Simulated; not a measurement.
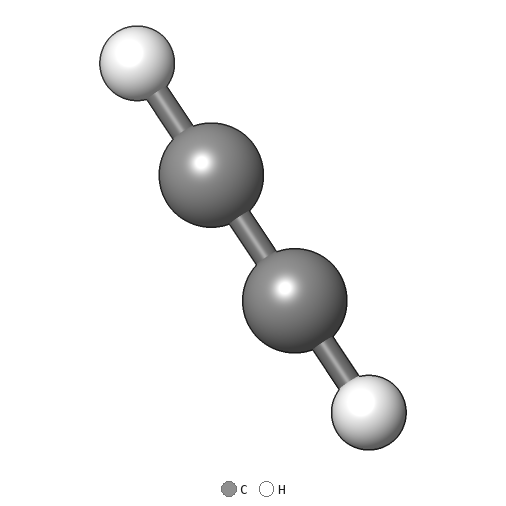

Computed geometry: PBE0-D4/def2-TZVP optimisation. No frequency run is at hand to confirm it as a minimum.

Give the formula.

Answer. C₂H₂, 4 atoms: 2 carbon and 2 hydrogen.

How many sets of symmetry-equivalent atoms are there?

Answer. 2: 2 C, 2 H.

How many bonds of each kind are drawn?

Answer. 2 C–H, 1 C–C. Sticks follow a distance rule.

What is the point group of this geometry?

Answer. D∞h.

The PBE0-D4/def2-TZVP relaxation behind this (4 atoms in its input) took 0.85 s of wall time on 4 threads of Arm Neoverse V1. The host was shared with other jobs. The program was a development build.
